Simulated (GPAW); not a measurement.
# O K ELNES/XANES of Zn2P2O7 (C2/m) from DFT, part 3 of 5

How do site, polarisation and core hole shape the O K edge of Zn2P2O7 (C2/m)?

GPAW 26.7.0; X-ray absorption from dipole matrix elements to empty bands, plane-wave PAW LDA.

So far. Step 4 (Spectrum without a core hole, O atom 6): Main maxima below 24 eV (height): 2.3 eV (0.24), 7.9 eV (3.04) and 14.8 eV (1.29). 

## 6. Spectrum with FCH, O atom 5

The holes are 6.5 Å apart. In GPAW the data set carries the hole's charge, so charge=0 means a charged cell and charge=-1 a neutral one. The excited electron is left out and a uniform background balances the charge. After the field has converged, empty bands are computed with the density fixed and the dipole matrix elements are summed.

File xas.py:

```python
import numpy as np
from ase import Atoms
from ase.parallel import parprint, paropen
from gpaw import GPAW, PW, FermiDirac, Mixer, MixerDif, setup_paths
from gpaw.test import gen
setup_paths.insert(0, '.')
gen('O', name='fch1s', xcname='LDA', corehole=(1, 0, 1), write_xml=True)
from gpaw.mpi import world
world.barrier()

atoms = Atoms('Zn4P4O14',
    cell=[[2.165976, -4.194315, 4.408351],
     [2.165976, 4.194315, 4.408351],
     [-6.65253, 0, 0]],
    scaled_positions=[[0.440655, 0.059345, 0.75],
     [0.940655, 0.559345, 0.25],
     [0.059345, 0.440655, 0.75],
     [0.559345, 0.940655, 0.25],
     [0.453538, 0.453538, 0.238989],
     [0.953538, 0.953538, 0.738989],
     [0.046462, 0.046462, 0.261011],
     [0.546462, 0.546462, 0.761011],
     [0.39361, 0.39361, 0.773724],
     [0.89361, 0.89361, 0.273724],
     [0, 0, 0],
     [0.5, 0.5, 0.5],
     [0.10639, 0.10639, 0.726276],
     [0.60639, 0.60639, 0.226276],
     [0.290608, 0.98647, 0.360411],
     [0.790608, 0.48647, 0.860411],
     [0.51353, 0.209392, 0.139589],
     [0.01353, 0.709392, 0.639589],
     [0.209392, 0.51353, 0.139589],
     [0.709392, 0.01353, 0.639589],
     [0.98647, 0.290608, 0.360411],
     [0.48647, 0.790608, 0.860411]],
    pbc=True)
atoms.calc = calc = GPAW(legacy_gpaw=True, mode=PW(500), xc='LDA', setups={8: 'fch1s'},
    kpts={'size': (3, 3, 3), 'gamma': True}, occupations=FermiDirac(0.02),
    charge=0, mixer=Mixer(0.1, 5, 50), maxiter=150,
    convergence={'density': 0.0001}, txt='scf.txt')
energy = atoms.get_potential_energy() + calc.get_reference_energy()
ef = calc.get_fermi_level()
out = dict(energy=energy, fermi=ef, forces=atoms.get_forces().tolist())
parprint(f'all-electron energy {energy:.4f} eV, Fermi level {ef:.4f} eV')
ev = np.array([[calc.get_eigenvalues(k, s) for k in range(len(calc.get_ibz_k_points()))] for s in range(calc.get_number_of_spins())])
out['homo'], out['lumo'], out['counts'] = ev[ev < ef].max(), ev[ev > ef].min(), sorted(set((ev < ef).sum((0, 2)).tolist()))
out['filled'] = (ev[:, 0] < ef).sum(1).tolist()

from ase.units import Ha
from gpaw.xas import dipole_matrix_elements
nb = int(calc.get_number_of_electrons() / 2) + 149
top, nb = nb, nb + 8 + nb // 12
nscf = calc.fixed_density(kpts={'size': (3, 3, 3), 'gamma': True}, nbands=nb,
    convergence={'bands': top, 'eigenstates': 1e-5}, maxiter=60, txt='nscf.txt')
cell = atoms.cell.array
ops = [cell.T @ U.T @ np.linalg.inv(cell.T) for U in nscf.wfs.kd.symmetry.op_scc]
filled = [76]  # bands filled in the ground state, by spin
E = np.arange(-6, 34, 0.1)
fwhm = np.interp(E, [4, 25], [0.9, 3.5])
Y, X, zero, highest = 0, 0, 1e9, 1e9
for spin in range(nscf.get_number_of_spins()):
    wfs = nscf.wfs
    A = dipole_matrix_elements(wfs.setups[8])
    eps = np.zeros((wfs.kd.nibzkpts, nb))
    d = np.zeros((3, A.shape[1], wfs.kd.nibzkpts, nb), complex)
    for kpt in wfs.kpt_u:
        if kpt.s == spin and 8 in kpt.P_ani:
            eps[kpt.k] = kpt.eps_n * Ha
            d[:, :, kpt.k] = (kpt.weight * wfs.nspins / 2) ** 0.5 * np.inner(A, kpt.P_ani[8])
    world.sum(eps)
    world.sum(d)
    T = np.einsum('amkn,bmkn->abkn', d, d.conj()).real
    T = sum(np.einsum('ai,ijkn,bj->abkn', R, T, R) for R in ops) / len(ops)
    empty = np.ones_like(eps, bool) & (np.arange(nb) >= filled[spin])
    zero, highest = min(zero, eps[empty].min()), min(highest, eps[:, top - 1].min())
    lines = [(eps, T, empty)] if spin == 0 else lines + [(eps, T, empty)]
for eps, T, empty in lines:
    f = np.einsum('aakn->akn', T).reshape(3, -1)
    x = eps.ravel() - zero
    w = np.interp(x, E, fwhm) / 2.35482
    g = np.exp(-0.5 * ((E[:, None] - x) / w) ** 2) / (w * (2 * np.pi) ** 0.5)
    Y = Y + (f * empty.ravel()) @ g.T
    X = X + (f * ~empty.ravel()) @ g.T
out.update(E=E.round(2).tolist(), xas=Y.tolist(), xes=X.tolist(), zero=zero, valid=highest - zero, nk=len(eps), nb=nb)
for i in range(0, len(E), 10):
    parprint(f'{E[i]:7.2f}', *(f'{v:10.3e}' for v in Y[:, i]))
import json
with paropen('out.json', 'w') as f:
    json.dump(out, f)
```

Command:

```console
OMP_NUM_THREADS=1 mpirun -n 4 gpaw python xas.py
```

Numbers of over 12 decimals in the logs are rounded to 6 here.

Log:

```text
Input parameters:
  convergence: {density: 0.0001}
  kpts: {gamma: True,
         size: (3, 3, 3)}
  maxiter: 150
  mixer: {backend: pulay,
          beta: 0.1,
          method: separate,
          nmaxold: 5,
          weight: 50}
  mode: {ecut: 500.0,
         name: pw}
  occupations: {fixmagmom: False,
                name: fermi-dirac,
                width: 0.02}
  setups: {8: fch1s}

Initialize ...

[... PAW data sets ...]

Reference energy: -260082.076276  # eV

Spin-paired calculation

[... convergence settings ...]
Symmetries present (total): 2
  [... symmetry matrices ...]

27 k-points: 3 x 3 x 3 Monkhorst-Pack grid
10 k-points in the irreducible part of the Brillouin zone
       k-points in crystal coordinates                weights
   0:     0.00000000    0.00000000    0.00000000          1/27
   1:     0.00000000    0.00000000    0.33333333          2/27
   2:     0.33333333   -0.33333333    0.00000000          2/27
   3:     0.33333333   -0.33333333    0.33333333          4/27
   4:     0.33333333    0.00000000   -0.33333333          4/27
   5:     0.33333333    0.00000000    0.00000000          4/27
   6:     0.33333333    0.00000000    0.33333333          4/27
   7:     0.33333333    0.33333333   -0.33333333          2/27
   8:     0.33333333    0.33333333    0.00000000          2/27
   9:     0.33333333    0.33333333    0.33333333          2/27

Wave functions: Plane wave expansion
  Cutoff energy: 500.000 eV
  Number of coefficients (min, max): 6239, 6259
  Pulay-stress correction: 0.000000 eV/Ang^3 (de/decut=0.000000)
  Using FFTW library
  Wavefunction extrapolation:
    Improved wavefunction reuse through dual PAW basis

Occupation numbers: Fermi-Dirac:
  width: 0.0200  # eV

Eigensolver
   Davidson(niter=2)

Densities:
  Coarse grid: 35*35*35 grid
  Fine grid: 70*70*70 grid
  Total Charge: 1.000000

Density mixing:
  Method: separate
  Backend: pulay
  Linear mixing parameter: 0.1
  old densities: 5
  Width of damping distribution: 1.1
  Damping of long wavelength oscillations: 50

[... Hamiltonian set-up ...]
Number of atoms: 22
Number of atomic orbitals: 108
Number of bands in calculation: 96
Number of valence electrons: 152
Bands to converge: occupied

... initialized

Initializing position-dependent things.

Density initialized from atomic densities
Creating initial wave functions:
  96 bands from LCAO basis set

                  P
                         O
                       O Zn
             O
                       Zn
            OP O O
           O       O PO
           Zn
                     O
         ZnO
                P
                    O

Atomic positions and initial magnetic moments

Positions:
   0 Zn    -3.906409   -1.599334    2.204175    ( 0.0000,  0.0000,  0.0000)
   1 Zn     1.585832   -1.599334    6.612526    ( 0.0000,  0.0000,  0.0000)
   2 Zn    -3.906409    1.599334    2.204175    ( 0.0000,  0.0000,  0.0000)
   3 Zn     1.585832    1.599334    6.612526    ( 0.0000,  0.0000,  0.0000)
   4 P      0.374823    0.000000    3.998709    ( 0.0000,  0.0000,  0.0000)
   5 P     -0.785466   -0.000000    8.407060    ( 0.0000,  0.0000,  0.0000)
   6 P     -1.535112    0.000000    0.409642    ( 0.0000,  0.0000,  0.0000)
[...]
19 O     -2.689053   -2.918664    3.186894    ( 0.0000,  0.0000,  0.0000)
  20 O      0.368475   -2.918664    5.629808    ( 0.0000,  0.0000,  0.0000)
  21 O     -2.957790    1.275651    5.629808    ( 0.0000,  0.0000,  0.0000)

Unit cell:
           periodic     x           y           z      points  spacing
  1. axis:    yes    2.165976   -4.194315    4.408351    35     0.1736
  2. axis:    yes    2.165976    4.194315    4.408351    35     0.1736
  3. axis:    yes   -6.652530    0.000000    0.000000    35     0.1706

  Lengths:   6.458892   6.458892   6.652530
  Angles:  109.593695 109.593695  80.990669

Effective grid spacing dv^(1/3) = 0.1790

iter:   1  -193.143935
iter:   2  -184.864530   -0.41  -0.88
iter:   3  -173.956752   -0.40  -0.98
iter:   4  -174.035620   -1.20  -1.34
iter:   5  -173.752958   -1.84  -1.51
iter:   6  -173.645306   -2.91  -2.08
iter:   7  -173.613214   -2.98  -2.28
iter:   8  -173.612763c  -3.81  -2.67
iter:   9  -173.608600c  -3.93  -2.79
iter:  10  -173.608246c  -5.10  -3.17
iter:  11  -173.608101c  -5.49  -3.32
iter:  12  -173.608053c  -5.39  -3.47
iter:  13  -173.608007c  -5.85  -3.60
iter:  14  -173.608001c  -6.39  -3.75
iter:  15  -173.608008c  -6.74  -3.77
iter:  16  -173.608002c  -6.64  -3.87
iter:  17  -173.608001c  -7.88c -4.46c

Converged after 17 iterations.

Dipole moment: (-0.888154, 0.000000, -0.127561) |e|*Ang

Energy contributions relative to reference atoms: (reference = -260082.076276)

Kinetic:       +110.017290
Potential:     -107.124505
External:        +0.000000
XC:            -176.313927
Entropy (-ST):   -0.000000
Local:           -0.186859
SIC:             +0.000000
--------------------------
Free energy:   -173.608001
Extrapolated:  -173.608001

Showing only first 2 kpts
 Kpt  Band  Eigenvalues  Occupancy
  0    74      2.90797    2.00000
  0    75      3.00473    2.00000
  0    76      6.36353    0.00000
  0    77      8.24535    0.00000

  1    74      2.89174    2.00000
  1    75      3.06491    2.00000
  1    76      6.98145    0.00000
[...]
Fermi level: 3.92508

Gap: 3.216 eV
Transition (v -> c):
  (s=0, k=9, n=75, [0.33, 0.33, 0.33]) -> (s=0, k=0, n=76, [0.00, 0.00, 0.00])
Direct/indirect transitions are different
Direct gap: 3.359 eV
Transition at: (s=0, k=0, n=75, [0.00, 0.00, 0.00])

Forces in eV/Ang:
  0 Zn   -0.25675   -1.28792   -1.30142
  1 Zn   -0.16348    0.09180    0.14352
  2 Zn   -0.25675    1.28792   -1.30142
  3 Zn   -0.16348   -0.09180    0.14352
  4 P     0.25258    0.00000   -0.21329
  5 P    -0.73605    0.00000    0.09184
  6 P     0.20277    0.00000   -0.40818
[...]
19 O    -0.23824    0.82728   -0.43252
 20 O    -0.17492    0.45368    0.68291
 21 O    -0.29732   -0.64904   -1.21147
Scalar-relativistic atomic LDA calculation for O (Oxygen, Z=8)
Core hole in 1s state (1s occupation: 1.0)
300 radial gridpoints.
|------------------------------------------------|
|------------------------------------------------|
[... the atom generator's iteration count ...]

Energy contributions:
-------------------------
Kinetic:      +54.046737
XC:            -5.876031
Potential:   -102.458324
-------------------------
Total:        -54.287618

state      eigenvalue         ekin         rmax
-----------------------------------------------
1s^1.0 :   -21.731873    30.611423        0.127
2s^2.0 :    -1.594915     4.066245        0.801
2p^4.0 :    -1.067100     3.825706        0.682
-----------------------------------------------
(units: Bohr and Hartree)

Generating PAW setup
Kinetic energy of the core from tauc = 30.636371
Cutoffs:
rc(s)=1.300
rc(p)=1.130
rc(d)=1.170
rc(vbar)=1.300
rc(comp)=1.260
rc(nct)=1.300

Kinetic energy of the core states: 30.611423
Charge: 1.0
Core electrons: 1.0
Valence electrons: 6.0
Pseudo-core charge: 0.000198
Shape function alpha=6.299
Pseudo-electron charge 5.280306
state    eigenvalue         norm
--------------------------------
2s(2) :    -1.594915     1.065643
*s    :    -0.594915
2p(4) :    -1.067100     0.787205
*p    :    -0.067100
*d    :     0.000000
--------------------------------

Diagonalizing with gridspacing h=0.050

state   all-electron     PAW
-------------------------------
2s:      -1.594915    -1.596334
2p:      -1.067100    -1.073375
*d:                   -0.060686
*f:                   -0.013559
-------------------------------
all-electron energy -260255.6843 eV, Fermi level 3.9251 eV
[...]
31.00  5.413e-05  5.637e-05  5.731e-05
  32.00  4.999e-05  5.488e-05  5.618e-05
  33.00  4.738e-05  5.280e-05  5.312e-05
```

Wall time 3.8 min (4 MPI ranks of Arm Neoverse V1, shared host); peak memory 0.42 GiB; 15 min of CPU time.

The O K spectrum, O atom 5, full core hole (charged cell) (energy from the lowest empty level; intensity scaled to a mean of 1 over the first 20 eV; polarised curves are means over the symmetry-equivalent atoms):

| E (eV) | isotropic | ε ∥ x | ε ∥ y | ε ∥ z |
| --- | --- | --- | --- | --- |
| -2.0 | 0.00 | 0.00 | 0.00 | 0.00 |
| -0.5 | 0.00 | 0.00 | 0.00 | 0.00 |
| 1.0 | 0.30 | 0.06 | 0.30 | 0.54 |
| 2.5 | 1.19 | 0.52 | 1.64 | 1.40 |
| 4.0 | 2.58 | 2.19 | 1.91 | 3.65 |
| 5.5 | 1.74 | 1.59 | 1.88 | 1.76 |
| 7.0 | 1.39 | 1.30 | 1.44 | 1.42 |
| 8.5 | 1.37 | 1.03 | 1.34 | 1.75 |
| 10.0 | 0.96 | 1.17 | 0.87 | 0.84 |
| 11.5 | 0.69 | 0.92 | 0.75 | 0.40 |
| 13.0 | 0.55 | 0.63 | 0.62 | 0.39 |
| 14.5 | 0.50 | 0.66 | 0.45 | 0.39 |
| 16.0 | 0.43 | 0.54 | 0.36 | 0.39 |
| 17.5 | 0.51 | 0.61 | 0.32 | 0.60 |
| 19.0 | 0.57 | 0.62 | 0.29 | 0.80 |
| 20.5 | 0.63 | 0.62 | 0.36 | 0.90 |
| 22.0 | 0.65 | 0.61 | 0.45 | 0.91 |
| 23.5 | 0.71 | 0.63 | 0.55 | 0.94 |
| 25.0 | 0.84 | 0.70 | 0.76 | 1.05 |
| 26.5 | 0.95 | 0.77 | 1.00 | 1.08 |
| 28.0 | 0.94 | 0.83 | 1.04 | 0.94 |
| 29.5 | 0.86 | 0.84 | 0.90 | 0.83 |
| 31.0 | 0.80 | 0.78 | 0.81 | 0.82 |

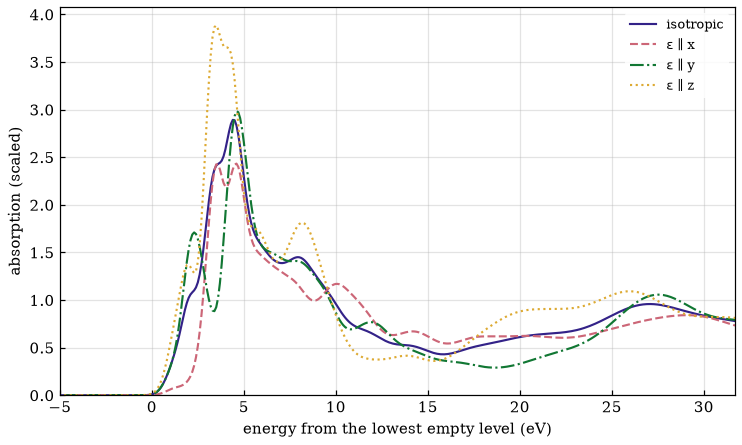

The O K edge, O atom 5, full core hole (charged cell): main maxima at 4.4 and 7.9 eV.

Main maxima below 24 eV (height): 4.4 eV (2.89) and 7.9 eV (1.45). 

The hole costs E(hole) − E(ground) = 529.91 eV, and the lowest empty level of the hole cell on the spectrum's mesh lies at 6.36 eV, which puts the zero at 536.28 eV. One term is added: -8.83 eV, since the hole is spin-paired here and a spin-polarised one costs that much less in the free atom (computed apart). The photon energy is then 527.45 eV. The functional and the charged cell's background leave an error in such absolute values: in the free atom LDA prices this hole 4.1 eV below PBE (computed apart), and PBE is itself good to a few eV.

## 7. Spectrum with FCH, O atom 6

The holes are 6.5 Å apart. The excited electron is left out and a uniform background balances the charge. After the field has converged, empty bands are computed with the density fixed and the dipole matrix elements are summed.

xas.py: that of step 6 with these lines changed.

```diff
@@ -37,3 +37,3 @@
     pbc=True)
-atoms.calc = calc = GPAW(legacy_gpaw=True, mode=PW(500), xc='LDA', setups={8: 'fch1s'},
+atoms.calc = calc = GPAW(legacy_gpaw=True, mode=PW(500), xc='LDA', setups={10: 'fch1s'},
     kpts={'size': (3, 3, 3), 'gamma': True}, occupations=FermiDirac(0.02),
@@ -63,3 +63,3 @@
     wfs = nscf.wfs
-    A = dipole_matrix_elements(wfs.setups[8])
+    A = dipole_matrix_elements(wfs.setups[10])
     eps = np.zeros((wfs.kd.nibzkpts, nb))
@@ -67,5 +67,5 @@
     for kpt in wfs.kpt_u:
-        if kpt.s == spin and 8 in kpt.P_ani:
+        if kpt.s == spin and 10 in kpt.P_ani:
             eps[kpt.k] = kpt.eps_n * Ha
-            d[:, :, kpt.k] = (kpt.weight * wfs.nspins / 2) ** 0.5 * np.inner(A, kpt.P_ani[8])
+            d[:, :, kpt.k] = (kpt.weight * wfs.nspins / 2) ** 0.5 * np.inner(A, kpt.P_ani[10])
     world.sum(eps)
```

Log:

```text
Input parameters:
  convergence: {density: 0.0001}
  kpts: {gamma: True,
         size: (3, 3, 3)}
  maxiter: 150
  mixer: {backend: pulay,
          beta: 0.1,
          method: separate,
          nmaxold: 5,
          weight: 50}
  mode: {ecut: 500.0,
         name: pw}
  occupations: {fixmagmom: False,
                name: fermi-dirac,
                width: 0.02}
  setups: {10: fch1s}

Initialize ...

[...]
*p    :    -0.067100
*d    :     0.000000
--------------------------------

Diagonalizing with gridspacing h=0.050

state   all-electron     PAW
-------------------------------
2s:      -1.594915    -1.596334
2p:      -1.067100    -1.073375
*d:                   -0.060686
*f:                   -0.013559
-------------------------------
all-electron energy -260254.4195 eV, Fermi level 3.8147 eV
[...]
32.00  3.644e-05  3.595e-05  3.980e-05
  33.00  3.289e-05  3.842e-05  4.024e-05
[key lines of the parts left out:]
Converged after 20 iterations.
Dipole moment: (-0.000000, 0.000000, -0.000000) |e|*Ang
Free energy:   -172.343245
Fermi level: 3.81474
```

Elapsed: 3.7 min, on 4 MPI ranks; peak memory 0.42 GiB; 15 min of CPU time.

The O K spectrum, O atom 6, full core hole (charged cell) (energy from the lowest empty level; intensity scaled to a mean of 1 over the first 20 eV; polarised curves are means over the symmetry-equivalent atoms):

```
E (eV)  isotropic  ε ∥ x  ε ∥ y  ε ∥ z
  -2.0       0.00   0.00   0.00   0.00
  -0.5       0.00   0.00   0.00   0.00
   1.0       0.11   0.27   0.02   0.04
   2.5       0.53   0.63   0.69   0.28
   4.0       2.51   4.03   1.21   2.28
   5.5       4.15   7.13   2.68   2.63
   7.0       1.16   1.30   1.08   1.09
   8.5       0.54   0.55   0.53   0.54
  10.0       0.53   0.36   0.56   0.67
  11.5       0.72   0.52   1.01   0.64
  13.0       0.87   0.74   1.13   0.74
  14.5       0.91   0.71   0.94   1.08
  16.0       0.57   0.47   0.47   0.79
  17.5       0.43   0.52   0.26   0.52
  19.0       0.43   0.72   0.22   0.34
  20.5       0.51   0.96   0.28   0.30
  22.0       0.56   0.93   0.35   0.40
  23.5       0.67   0.93   0.48   0.59
  25.0       0.88   1.20   0.69   0.76
  26.5       1.03   1.46   0.87   0.77
  28.0       0.93   1.31   0.82   0.65
  29.5       0.69   0.91   0.62   0.54
  31.0       0.54   0.60   0.50   0.52
```

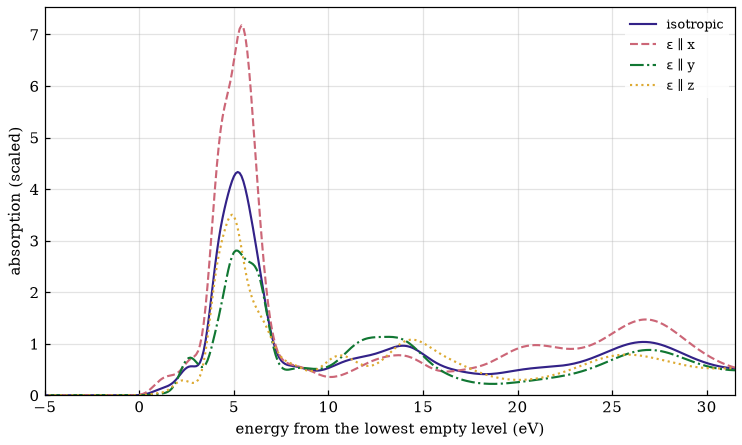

The O K edge, O atom 6, full core hole (charged cell): main maxima at 5.2 and 13.9 eV.

Main maxima below 24 eV (height): 5.2 eV (4.33) and 13.9 eV (0.96). 

The hole costs E(hole) − E(ground) = 531.18 eV, and the lowest empty level of the hole cell on the spectrum's mesh lies at 6.46 eV, which puts the zero at 537.64 eV. With the free-atom term of -8.83 eV for this edge, the photon energy is 528.81 eV.

(Continued in part 4 of 5.)

[Banner, clock and machine lines of the logs are left out without a mark of their own.]

[Logs are printed without paths, hosts, clocks, repeated set-up lines and the standing remarks that a program may print on its own settings, such as how far it seeks lower states.]

[Hosts, paths, dates, database ids (printed as entryN), source tags and the programs' standing remarks are cut or masked in the printed files.]

[Lists of maxima count a maximum above −3 eV only where it reaches 4 % of the highest in the window and stands out from its surroundings by 2 % of it (1.5 % where it reaches 55 %); shoulders and weaker maxima are passed over, and of the rest the first, up to two pre-edge ones and the few strongest are named.]
